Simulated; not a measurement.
## Puckered SnSe bilayer (AB) in a perpendicular field

Aim: how the puckered SnSe bilayer (AB) screens a field along its normal, and what the field does to its bands. A positive field points along +c.

Calculated with an electronic-structure code; plane-wave DFT, PBE-D3(BJ), built-in PAW, in the first sound run; inputs show where later runs differ.

### 1. Starting point

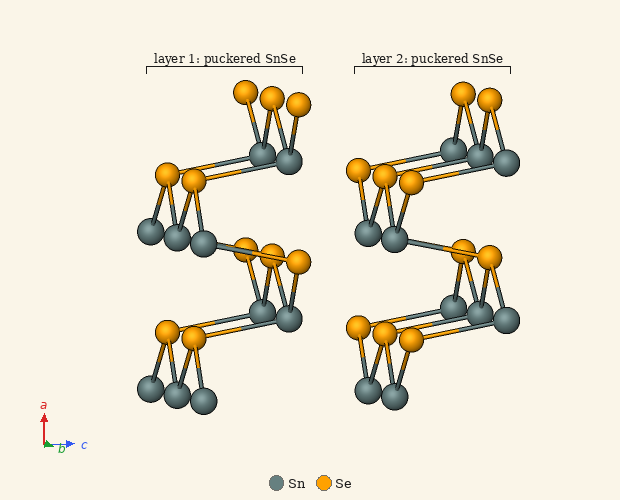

Start, viewed from the side, with the c axis across the page; tin teal, selenium orange. 2×2×1 cells are drawn. Some periodic images of atoms are drawn too.

The cell holds 8 atoms: 4 Sn and 4 Se. Its edges and angles: a = 4.400 Å, b = 4.290 Å, c = 48.187 Å, α = 90.0°, β = 90.0°, γ = 90.0°. Regions: layer 1: puckered SnSe, 4 atoms (2 Sn and 2 Se); layer 2: puckered SnSe, 4 atoms (2 Sn and 2 Se). Vacuum lies along c.

### 2. Relaxing the slab

The starting cell is a guess, so the in-plane lattice and the atoms are relaxed first, with the slab cut off from its images along the normal.

input.yaml reads:

```yaml
crystal:
  lattice:
    - [4.4, 0.0, 0.0]
    - [0.0, 4.29, 0.0]
    - [0.0, 0.0, 48.1871999996]
  atoms:
    - { symbol: Sn, position: [0.06, 0.0, 0.4108974998] }
    - { symbol: Se, position: [0.44, 0.5, 0.4129727397] }
    - { symbol: Se, position: [0.94, 0.0, 0.4667961616] }
    - { symbol: Sn, position: [0.56, 0.5, 0.4688714015] }
    - { symbol: Sn, position: [0.06, 0.5, 0.5311285985] }
    - { symbol: Se, position: [0.44, 0.0, 0.5332038384] }
    - { symbol: Se, position: [0.94, 0.5, 0.5870272603] }
    - { symbol: Sn, position: [0.56, 0.0, 0.5891025002] }
  periodic: [true, true, false]
kpoints:
  mp_grid: { grid: [8, 8, 1] }
hamiltonian:
  xc: pbe
  dispersion: d3bj
scf:
  occupations: { method: fermi_dirac, width: 0.05 }
  convergence: { dr2_threshold: 1.0e-09 }
relax:
  f_tol: 0.004
  max_steps: 90
  cell: {}
output:
  write_potential: true
  write_density: true
  volumetric_format: npy
```

Run with:

```console
$ dft run input.yaml --threads 4 --pin off --max-ram 12288MiB --backend cpu --events-out ev --progress --plain --runs-dir out
```

Numbers of over 12 decimals in the logs are rounded to 6 here.

What it wrote:

```text
Warning: relax.cell: scf.convergence.dr2_threshold = 1e-9 eV is looser than the 2.31559201446e-10 eV advised for a relaxation that steers and ends on the stress (1e-10 eV for each atom of the cell: 8, times the square of relax.cell.stress_2d_tol = 0.05 N/m over 18.6 Å (the atoms' height at the walk's start and 5 Å past either face), 2.690e-2 GPa, over a crystal's default 0.05). What an SCF threshold leaves in a stress goes as its square root, and in the free energy as the threshold itself, and one threshold admits the most on a small cell: [figures from the program's tests cut] Set scf.convergence.dr2_threshold to 2.31559201446e-10 eV or tighter. [rest of the remark cut]
Engine: dft, x86_64-unknown-linux-gnu
Pseudopotentials: kind: paw
Pseudopotential: Sn, paw, valence charge 14, recommended cutoff 420 eV (normal), Sn.paw
Pseudopotential: Se, paw, valence charge 16, recommended cutoff 420 eV (normal), Se.paw
Functional definition: PBE
  parameter kappa = 0.804
  parameter beta = 0.066725
  exchange = pbe_x(kappa = kappa, mu = beta*pi^2/3)
  correlation = pbe_c(beta = beta)
Crystal: 8 atoms, lattice volume = 909.582 Å³
Basis set: ecut = 420 eV, 17829 PW (Γ), exchange–correlation on 60×60×648 points (8 copies of the dense FFT grid, shifted against one another)
Bands: 72, of which v1, the nominal top of the filled ones, is band 60 counted from 1 (59 counted from 0)
Symmetry: 4 space group operations
Space group: Pmc21 (ITA 26), of the structure as read, at distance tolerance 9.7e-5 Å
k-points: 25 of 64 (time reversal used)
Non-local potential: Sn, projectors of the file, l = 0: 2, l = 1: 2, l = 2: 2, l = 3: 2
Non-local potential: Se, projectors of the file, l = 0: 2, l = 1: 2, l = 2: 3, l = 3: 1
PAW form: soft (Blöchl's): semilocal exchange-correlation on the pseudo side does not see the compensation charge
PAW one-centre angular grid: Sn, 590 points (default); XC on 64 Gauss nodes
PAW one-centre angular grid: Se, 590 points (default); XC on 64 Gauss nodes
Initial density: superposition of atomic densities (neutral atoms: chi_scale 0, normalization atom), corrected by the library's trained network
Initial wavefunctions: pseudopotential atomic-orbital guess
Functional: x = pbe(κ = 0.804, μ = 0.219515), c = pbe(β = 0.066725)
SCF iter   1: F=—  HF=-45978.491388 eV  |F-HF|=—  |Δ(HF+E_count)|=         —  Δρ=8.64e-4  dr2=3.20e-2  ethr=1.77e-3  ⟨swp⟩=11.8  Hψ=9205  notcnv=0  defer=20
preconditioner: auto → Resta (q_TF=auto, 1.947 Å⁻¹)  ε∞=1.4  [insulator: Δε(μ)=1.137 eV  Ē_g=16.584 eV  σ=0.050 eV  W_gap=1.00  n_scr=108 (ndim 8)  ℏωp=11.0 eV  f_vac=0.738  D(μ)=0.00/eV (n_scr^D=0)  ε∞_Penn≈1.4  vacuum switching on, ρ_ref=2.0e-2 e/Å³]
SCF iter   2: F=—  HF=-45978.494340 eV  |F-HF|=—  |Δ(HF+E_count)|=   2.95e-3  Δρ=9.20e-4  dr2=1.06e-1  ethr=2.67e-5  ⟨swp⟩=4.2  Hψ=4129  notcnv=0  defer=108
SCF iter   3: F=—  HF=-45978.482617 eV  |F-HF|=—  |Δ(HF+E_count)|=   1.17e-2  Δρ=3.56e-4  dr2=3.16e-3  ethr=2.67e-5  ⟨swp⟩=2.4  Hψ=2193  notcnv=0  defer=108
SCF iter   4: F=—  HF=-45978.482781 eV  |F-HF|=—  |Δ(HF+E_count)|=   1.64e-4  Δρ=1.38e-4  dr2=1.70e-4  ethr=2.63e-6  ⟨swp⟩=3.1  Hψ=2694  notcnv=0  defer=108
SCF iter   5: F=—  HF=-45978.482953 eV  |F-HF|=—  |Δ(HF+E_count)|=   1.72e-4  Δρ=4.55e-5  dr2=1.82e-5  ethr=1.41e-7  ⟨swp⟩=3.0  Hψ=2950  notcnv=0  defer=108
SCF iter   6: F=—  HF=-45978.482900 eV  |F-HF|=—  |Δ(HF+E_count)|=   5.27e-5  Δρ=1.59e-5  dr2=2.44e-6  ethr=1.51e-8  ⟨swp⟩=3.0  Hψ=3015  notcnv=0  defer=108
SCF iter   7: F=—  HF=-45978.482956 eV  |F-HF|=—  |Δ(HF+E_count)|=   5.53e-5  Δρ=5.42e-6  dr2=3.68e-7  ethr=2.03e-9  ⟨swp⟩=2.9  Hψ=3168  notcnv=0  defer=108
SCF iter   8: F=—  HF=-45978.482956 eV  |F-HF|=—  |Δ(HF+E_count)|=   1.51e-7  Δρ=1.68e-6  dr2=2.77e-8  ethr=3.07e-10  ⟨swp⟩=3.0  Hψ=3108  notcnv=0  defer=108
SCF iter   9: F=—  HF=-45978.482956 eV  |F-HF|=—  |Δ(HF+E_count)|=   3.71e-8  Δρ=4.53e-7  dr2=2.68e-9  ethr=2.31e-11  ⟨swp⟩=3.0  Hψ=3062  notcnv=0  defer=108
SCF iter  10: F=-45978.482956 eV  HF=-45978.482956 eV  |F-HF|=1.44e-9  |Δ(HF+E_count)|=   4.02e-9  Δρ=1.32e-7  dr2=1.25e-10  ethr=1.00e-12  ⟨swp⟩=11.2  Hψ=11719  notcnv=0
SCF 1 converged in 10 iterations: F = -45978.482956 eV  dr2 = 1.25e-10
  greatest PAW one-centre occupation: 1.000 electrons in one spin orbital (limit 2), on the Se atom at site 2 (counted from 0), in its partial waves of l = 2
relax step   1: F+E_penalty+E_count = -45978.48295587 eV  Δ(F+E_penalty+E_count) = +0.000e0 eV  max|allowed force component| = 7.064e-1 eV/Å  Δτ_max = 0.0000 Å  P = +3.352 N/m  Ω = 909.582 Å³  fix = [c, alpha, beta]  reactions: c +0.000 N/m  (10 SCF iters, accepted)
Crystal: 8 atoms, lattice volume = 910.525 Å³
Basis set: ecut = 420 eV, 17825 PW (Γ), exchange–correlation on 60×60×648 points (8 copies of the dense FFT grid, shifted against one another)
Initial density: handed on by an earlier stage of this run
Initial wavefunctions: those handed on with the density
iter 1 solved again at ethr=1.76e-4 eV; its pass at ethr=3.10e-3 eV (dr2=2.11e-1 eV) is discarded
SCF iter   1: F=—  HF=-45978.788861 eV  |F-HF|=—  |Δ(HF+E_count)|=         —  Δρ=3.75e-3  dr2=2.12e-1  ethr=1.76e-4  ⟨swp⟩=3.9  Hψ=9874  notcnv=0
preconditioner: auto → Resta (q_TF=auto, 1.946 Å⁻¹)  ε∞=1.5  [insulator: Δε(μ)=0.896 eV  Ē_g=16.358 eV  σ=0.050 eV  W_gap=1.00  n_scr=108 (ndim 8)  ℏωp=11.0 eV  f_vac=0.737  D(μ)=0.00/eV (n_scr^D=0)  ε∞_Penn≈1.5  vacuum switching on, ρ_ref=1.9e-2 e/Å³]
SCF iter   2: F=—  HF=-45978.743813 eV  |F-HF|=—  |Δ(HF+E_count)|=   4.50e-2  Δρ=2.00e-3  dr2=3.92e-2  ethr=1.76e-4  ⟨swp⟩=4.8  Hψ=3549  notcnv=0
SCF iter   3: F=—  HF=-45978.743237 eV  |F-HF|=—  |Δ(HF+E_count)|=   5.76e-4  Δρ=9.74e-4  dr2=3.31e-2  ethr=3.27e-5  ⟨swp⟩=4.1  Hψ=3780  notcnv=0  defer=10
SCF iter   4: F=—  HF=-45978.745886 eV  |F-HF|=—  |Δ(HF+E_count)|=   2.65e-3  Δρ=6.82e-4  dr2=5.21e-2  ethr=2.76e-5  ⟨swp⟩=3.2  Hψ=2627  notcnv=0  defer=42
SCF iter   5: F=—  HF=-45978.741130 eV  |F-HF|=—  |Δ(HF+E_count)|=   4.76e-3  Δρ=2.97e-4  dr2=7.48e-3  ethr=2.76e-5  ⟨swp⟩=2.2  Hψ=2134  notcnv=0  defer=44
SCF iter   6: F=—  HF=-45978.740410 eV  |F-HF|=—  |Δ(HF+E_count)|=   7.20e-4  Δρ=8.67e-5  dr2=4.58e-4  ethr=6.23e-6  ⟨swp⟩=2.4  Hψ=2158  notcnv=0  defer=44
SCF iter   7: F=—  HF=-45978.740377 eV  |F-HF|=—  |Δ(HF+E_count)|=   3.31e-5  Δρ=1.97e-5  dr2=1.01e-5  ethr=3.81e-7  ⟨swp⟩=2.6  Hψ=2331  notcnv=0  defer=44
SCF iter   8: F=—  HF=-45978.740334 eV  |F-HF|=—  |Δ(HF+E_count)|=   4.27e-5  Δρ=4.46e-6  dr2=3.25e-7  ethr=8.38e-9  ⟨swp⟩=3.1  Hψ=3235  notcnv=0  defer=39
[...]
SCF iter   7: F=—  HF=-45978.789877 eV  |F-HF|=—  |Δ(HF+E_count)|=   5.24e-5  Δρ=4.45e-6  dr2=1.08e-7  ethr=4.47e-9  ⟨swp⟩=3.0  Hψ=2806  notcnv=0  defer=1
SCF iter   8: F=—  HF=-45978.789877 eV  |F-HF|=—  |Δ(HF+E_count)|=   9.86e-8  Δρ=9.25e-7  dr2=1.25e-8  ethr=8.97e-11  ⟨swp⟩=3.3  Hψ=3707  notcnv=0  defer=1
SCF iter   9: F=—  HF=-45978.789877 eV  |F-HF|=—  |Δ(HF+E_count)|=  2.69e-10  Δρ=2.99e-7  dr2=1.46e-9  ethr=1.04e-11  ⟨swp⟩=2.8  Hψ=3488  notcnv=0  defer=1
SCF iter  10: F=-45978.789877 eV  HF=-45978.789877 eV  |F-HF|=4.73e-10  |Δ(HF+E_count)|=  4.37e-10  Δρ=9.67e-8  dr2=1.25e-10  ethr=1.00e-12  ⟨swp⟩=11.1  Hψ=11225  notcnv=0
SCF 3 converged in 10 iterations: F = -45978.789877 eV  dr2 = 1.25e-10
relax step   3: F+E_penalty+E_count = -45978.78987725 eV  Δ(F+E_penalty+E_count) = -4.954e-2 eV  max|allowed force component| = 3.823e-2 eV/Å  Δτ_max = 0.0660 Å  P = -0.325 N/m  Ω = 904.930 Å³  energy of the carried Pulay correction = +1.957e-4 eV  fix = [c, alpha, beta]  reactions: c +0.000 N/m  (10 SCF iters, accepted)
[...]
relax step   4: F+E_penalty+E_count = -45978.78226191 eV  Δ(F+E_penalty+E_count) = +7.615e-3 eV  max|allowed force component| = 6.827e-2 eV/Å  Δτ_max = 0.0876 Å  P = +0.171 N/m  Ω = 902.224 Å³  energy of the carried Pulay correction = +3.100e-4 eV  fix = [c, alpha, beta]  (10 SCF iters, rejected (line search))
[...]
relax step   5: F+E_penalty+E_count = -45978.79193771 eV  Δ(F+E_penalty+E_count) = -2.060e-3 eV  max|allowed force component| = 1.353e-2 eV/Å  Δτ_max = 0.0226 Å  P = +0.100 N/m  Ω = 895.701 Å³  energy of the carried Pulay correction = +5.869e-4 eV  fix = [c, alpha, beta]  reactions: c +0.000 N/m  (9 SCF iters, accepted)
[...]
relax step   6: F+E_penalty+E_count = -45978.79238203 eV  Δ(F+E_penalty+E_count) = -4.443e-4 eV  max|allowed force component| = 9.928e-3 eV/Å  Δτ_max = 0.0055 Å  P = +0.003 N/m  Ω = 897.690 Å³  energy of the carried Pulay correction = +5.023e-4 eV  fix = [c, alpha, beta]  reactions: c +0.000 N/m  (7 SCF iters, accepted)
[...]
relax step   7: F+E_penalty+E_count = -45978.79243525 eV  Δ(F+E_penalty+E_count) = -5.322e-5 eV  max|allowed force component| = 1.720e-3 eV/Å  Δτ_max = 0.0024 Å  P = +0.003 N/m  Ω = 897.466 Å³  energy of the carried Pulay correction = +5.118e-4 eV  fix = [c, alpha, beta]  reactions: c +0.000 N/m  (7 SCF iters, accepted)
Initial wavefunctions: pseudopotential atomic-orbital guess (no wavefunctions were taken with the density)
iter 1 solved again at ethr=1.15e-6 eV; its pass at ethr=3.10e-3 eV (dr2=1.38e-3 eV) is discarded
SCF iter   1: F=—  HF=-45978.792038 eV  |F-HF|=—  |Δ(HF+E_count)|=         —  Δρ=5.98e-6  dr2=6.57e-8  ethr=1.15e-6  ⟨swp⟩=5.2  Hψ=14787  notcnv=0
eigensolver tolerance schedule: the retry pair's looser diagonalisation over-reported the residual by 21033.63 of it (diagonalisation noise at an unbounded share of the residual, at the tolerance the schedule requests for it); recorded, not acted on — ethr = c·dr2/N_el stays at c = 1.0e-1
SCF iter   2: F=—  HF=-45978.791991 eV  |F-HF|=—  |Δ(HF+E_count)|=   4.74e-5  Δρ=3.91e-6  dr2=4.59e-8  ethr=5.48e-11  ⟨swp⟩=6.0  Hψ=6489  notcnv=0
SCF iter   3: F=—  HF=-45978.791991 eV  |F-HF|=—  |Δ(HF+E_count)|=   1.54e-8  Δρ=1.50e-6  dr2=7.52e-9  ethr=3.82e-11  ⟨swp⟩=2.6  Hψ=2865  notcnv=0
SCF iter   4: F=—  HF=-45978.791991 eV  |F-HF|=—  |Δ(HF+E_count)|=   9.99e-9  Δρ=5.56e-7  dr2=1.10e-8  ethr=6.26e-12  ⟨swp⟩=3.0  Hψ=3271  notcnv=0
SCF iter   5: F=—  HF=-45978.791991 eV  |F-HF|=—  |Δ(HF+E_count)|=  7.13e-10  Δρ=3.87e-7  dr2=4.26e-9  ethr=6.26e-12  ⟨swp⟩=2.7  Hψ=2292  notcnv=0
SCF iter   6: F=-45978.791991 eV  HF=-45978.791991 eV  |F-HF|=4.07e-10  |Δ(HF+E_count)|=  7.28e-10  Δρ=1.60e-7  dr2=2.20e-10  ethr=1.00e-12  ⟨swp⟩=13.2  Hψ=13618  notcnv=0
SCF 8 converged in 6 iterations: F = -45978.791991 eV  dr2 = 2.20e-10
relax step   8: F+E_penalty+E_count = -45978.79199097 eV  Δ(F+E_penalty+E_count) = +4.443e-4 eV  max|allowed force component| = 1.683e-3 eV/Å  Δτ_max = 0.0000 Å  P = -0.001 N/m  Ω = 897.466 Å³  fix = [c, alpha, beta]  reactions: c +0.000 N/m  stress off target by 7.86e-3 N/m on what of the cell is left free  SCF on the basis re-selected at this cell (its energy is not comparable with the rows above)  (6 SCF iters)
basis re-selected at this cell: Δ(F+E_penalty+E_count) = +4.443e-4 eV, ΔP = -0.004 N/m vs the last step (what re-selecting the basis moved, of the pressure what is left beyond the Pulay correction that the steps carried, after the strain that the cell walked since its last selection, with what the two solves' SCF thresholds leave and, on support functions, any second-order correction that the steps lacked; it is no m [...]
SCF converged after 6 iterations
Free energy (F): -45978.791991 eV
Harris-Foulkes:  -45978.791991 eV  (|F-HF|=4.07e-10)
Internal energy: -45978.791983 eV  (E = F + TS)
E sigma→0 (E₀):  -45978.791987 eV
Entropy (-TS):   -0.000008 eV (-0.001 meV/atom)
Fermi energy:    -3.960950 eV
--- Per-component energies (eV) ---
  E_band       = -3471.636472
  E_kinetic    = 1214.289666
  E_local      = -597924.433433  (includes V_loc(G=0)·N_el)
  E_nonlocal   = -2514.167092
  E_hartree    = 298528.357736
  E_xc         = -1949.112519
  E_vxc        = -777.889515  (∫ρ·V_xc dr)
  E_paw        = -24178.688019  (= ΣΔE_a)
  E_vpaw       = -526.148311  (= ΣTr[D̂ρ^β])
  E_aug_tail   = -0.002366  (compensation charges beyond the density's cutoff)
  E_ewald      = 280847.330334
  E_disp       = -2.366290  (pairwise vdW)
  E_smearing   = -0.000008  (= −TS)
  E_closure    = -0.000000  (closes the sum)
  Σ components = -45978.791991   (vs F -45978.791991, Δ=0.00e0)
--- Forces (eV/Å), atoms counted from 1 ---
  atom   1  Sn     0.00019580     0.00000000     0.00085131
  atom   2  Se    -0.00007278     0.00000000    -0.00120311
  atom   3  Se     0.00084245     0.00000000     0.00156160
  atom   4  Sn    -0.00096566     0.00000000    -0.00168331
  atom   5  Sn    -0.00096566     0.00000000     0.00168331
  atom   6  Se     0.00084245     0.00000000    -0.00156160
  atom   7  Se    -0.00007278     0.00000000     0.00120311
  atom   8  Sn     0.00019580     0.00000000    -0.00085131
  max |Σ_I F_I| component: 3.62e-7 eV/Å
--- 2D stress c σ (N/m, compression-positive) ---
        0.005568       0.000000       0.000000
        0.000000      -0.007858       0.000000
        0.000000       0.000000       0.000000
  P = ½ c Tr σ = -0.0011 N/m
--- Band table (eV; the first three rows and the last of 25) ---
  k-point 0: bands = [... 56 lower, -6.0615, -6.0517, -4.8776, -4.7862, -3.3238, -1.7454, -1.4431, -1.2098, ... 8 higher]
  k-point 1: bands = [... 56 lower, -5.9101, -5.8084, -4.8924, -4.8627, -3.2564, -1.7204, -1.4326, -1.2984, ... 8 higher]
  k-point 2: bands = [... 56 lower, -5.3904, -5.3485, -5.0769, -4.9645, -2.9791, -2.4600, -2.3274, -2.0026, ... 8 higher]
  k-point 24: bands = [... 56 lower, -6.0616, -6.0616, -5.9764, -5.9764, -1.5078, -1.5078, -1.3323, -1.3323, ... 8 higher]
  the weakly bound empty levels are not read free of the cell's end (no_gap_told)
--- Relaxed structure (7 steps of the walk, 6 accepted, 1 SCFs on fresh bases) ---
  F+E_penalty+E_count = -45978.79199097 eV   max|allowed force component| = 1.683e-3 eV/Å   (the final SCF, on the basis selected at the relaxed cell)
  cell:  # Å, volume = 897.4656 Å³
    - [4.392041, 0.0, 0.0]
    - [0.0, 4.240526, 0.0]
    - [0.0, 0.0, 48.1871999996]
  atoms:
    - { symbol: Sn, position: [0.031965, 0, 0.410113] }
    - { symbol: Se, position: [0.466277, 0.5, 0.414494] }
    - { symbol: Se, position: [0.967638, 0, 0.466411] }
    - { symbol: Sn, position: [0.534120, 0.5, 0.470968] }
    - { symbol: Sn, position: [0.034120, 0.5, 0.529032] }
    - { symbol: Se, position: [0.467638, 0, 0.533589] }
    - { symbol: Se, position: [0.966277, 0.5, 0.585506] }
    - { symbol: Sn, position: [0.531965, 0, 0.589887] }
```

Wall time 2.6 min (4 threads of Intel Xeon 6975P-C (Granite Rapids), shared host); peak memory 2.5 GiB.

Relaxation path:

```
step  energy less that of the first step (eV)  largest force component (eV/Å)  volume (Å³)
   1                                   0.0000                          0.7064       909.58
   2                                  -0.2574                          0.3858       910.52
   3                                  -0.3069                          0.0382       904.93
   4                                  -0.2993                          0.0683       902.22
   5                                  -0.3090                          0.0135       895.70
   6                                  -0.3094                          0.0099       897.69
   7                                  -0.3095                          0.0017       897.47
  8*                                  -0.3090                          0.0017       897.47
```

Relaxation steps marked * repeat the geometry before them on a plane-wave basis chosen anew for their cell, so energy and pressure can jump there. Relaxation step 4 was tried and not accepted.

The run keeps the 4 symmetry operations that it works with, so distortions that break them were not tested.

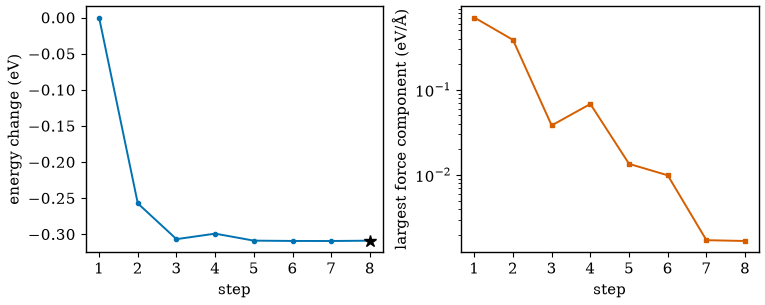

Energy and largest force along the relaxation. Stars mark steps on a basis chosen anew.

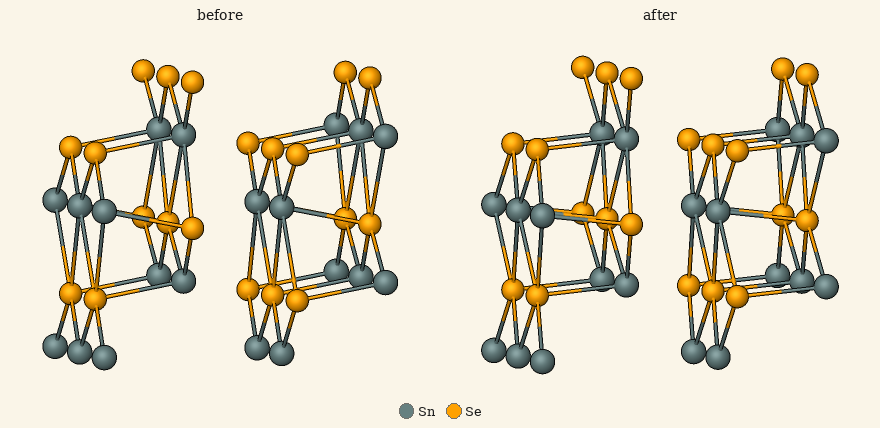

Before and after, at one scale.

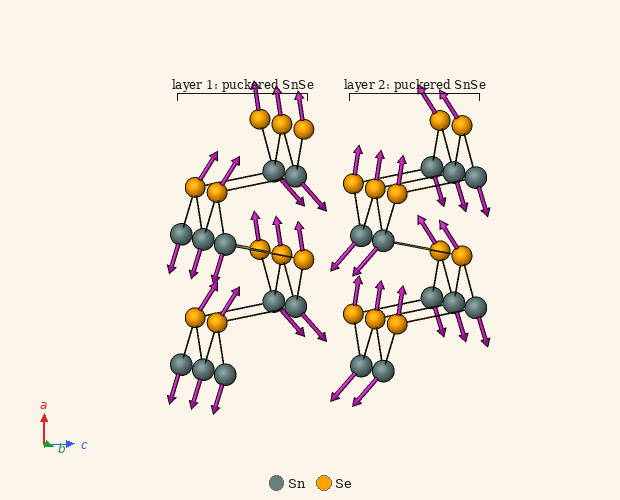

Displacements in the relaxation, exaggerated, measured against the changing cell; the longest in the cell stands for 0.15 Å. 2×2×1 cells are drawn. Some periodic images of atoms are drawn too.

```
cell as run  before  after  change
      a (Å)   4.400  4.392  -0.2 %
      b (Å)   4.290  4.241  -1.2 %
```

The atoms that moved most (Å, along periodic axes as changes of fractional coordinates times the final cell, across vacuum about the mean position):

```
atom      dx     dy      dz  length
 Sn4  -0.114  0.000   0.101   0.152
 Sn5  -0.114  0.000  -0.101   0.152
 Se7   0.115  0.000  -0.073   0.137
 Se2   0.115  0.000   0.073   0.137
 Sn8  -0.123  0.000   0.038   0.129
 Sn1  -0.123  0.000  -0.038   0.129
 Se6   0.121  0.000   0.019   0.123
 Se3   0.121  0.000  -0.019   0.123
```

The relaxed structure:

```cif
data_structure
_symmetry_space_group_name_H-M 'P 1'
_symmetry_Int_Tables_number 1
_cell_length_a 4.3920
_cell_length_b 4.2405
_cell_length_c 48.1872
_cell_angle_alpha 90.000
_cell_angle_beta 90.000
_cell_angle_gamma 90.000
_cell_volume 897.47
loop_
_atom_site_label
_atom_site_type_symbol
_atom_site_fract_x
_atom_site_fract_y
_atom_site_fract_z
_atom_site_occupancy
Sn1 Sn 0.03197 0.00000 0.41011 1
Se2 Se 0.46628 0.50000 0.41449 1
Se3 Se 0.96764 0.00000 0.46641 1
Sn4 Sn 0.53412 0.50000 0.47097 1
Sn5 Sn 0.03412 0.50000 0.52903 1
Se6 Se 0.46764 0.00000 0.53359 1
Se7 Se 0.96628 0.50000 0.58551 1
Sn8 Sn 0.53197 0.00000 0.58989 1
```

The lattice constant a goes from 4.400 to 4.392 Å.

[end of part 1 of 5]

[Logs are printed without paths, hosts, clocks, repeated set-up lines and the standing remarks that a program may print on its own settings, such as how far it seeks lower states.]

[Hosts, paths, dates, database ids (printed as entryN), source tags and the programs' standing remarks are cut or masked in the printed files.]

[Maps of the electrostatic potential energy from the program leave out the sawtooth potential of an applied field or a dipole correction, so their vacuum need not be flat; planar profiles and work functions include it.]
